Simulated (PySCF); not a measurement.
```xyz
20

C     3.8063   -0.1175   -0.3145
C     2.3584   -0.3580   -0.6383
O     1.9823   -0.8706   -1.6789
O     1.5457    0.0318    0.3150
C     0.1614   -0.2337    0.0544
Si   -0.2907   -0.2866   -1.8092
O    -1.6718    0.6103   -1.3303
Si   -1.2380    1.0796    0.1700
O    -2.3648    0.7983    1.2787
Si   -3.6128   -0.0529    1.8799
H     4.2244   -1.0285    0.1107
H     4.3513    0.1151   -1.2247
H     3.8981    0.6843    0.4117
H    -0.0905   -1.1485    0.5990
H    -0.7210   -1.5739   -2.3142
H     0.3143    0.6641   -2.7265
H    -0.8668    2.4750    0.2859
H    -3.0851   -0.6741    3.0953
H    -4.6336    0.9540    2.1605
H    -4.0723   -1.0573    0.9237
```

Geometry: GFN2-xTB.

Method: PBE0/pcSseg-1, SCF density, gas phase, non-relativistic (PySCF 2.14.0).

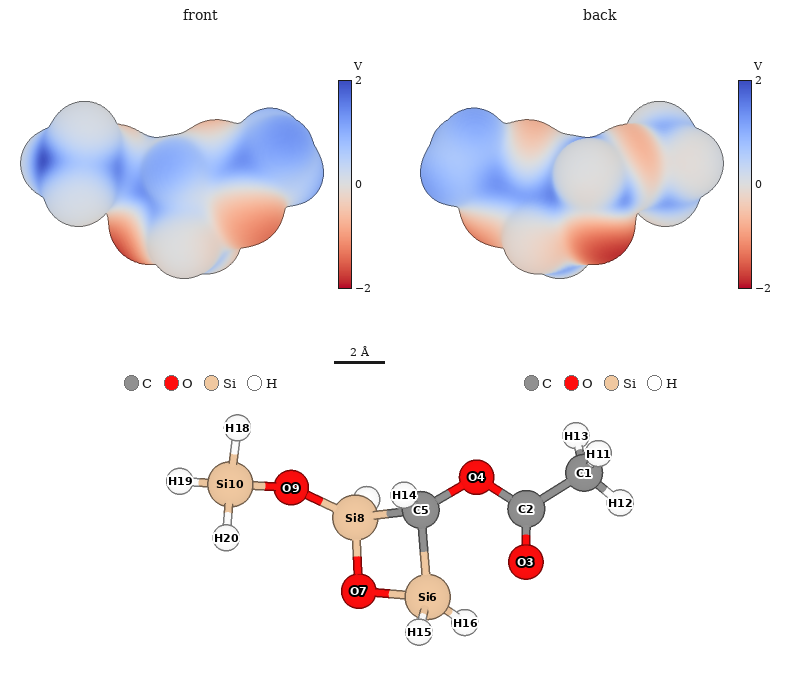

C$_{3}$H$_{10}$O$_{4}$Si$_{3}$. The electrostatic potential painted on the density surface at 0.002 e/bohr³, seen from the front and from behind; red is negative and blue positive. The bare structure is drawn below in the same view.

### Where is the surface potential most negative and most positive?

The most negative region (about −1.8 V, or −42 kcal/mol for a unit charge) lies over O7, the most positive (about +1.6 V, or +37 kcal/mol for a unit charge) over Si10. O7 is a likely acceptor of a hydrogen bond.

Timing: the PBE0/pcSseg-1 NMR shielding run behind this (20 atoms in its input) took 1.7 min of wall time on one thread of Intel Xeon Platinum 8259CL, with a peak memory of 1.1 GiB. The host was shared, so the time is rough.
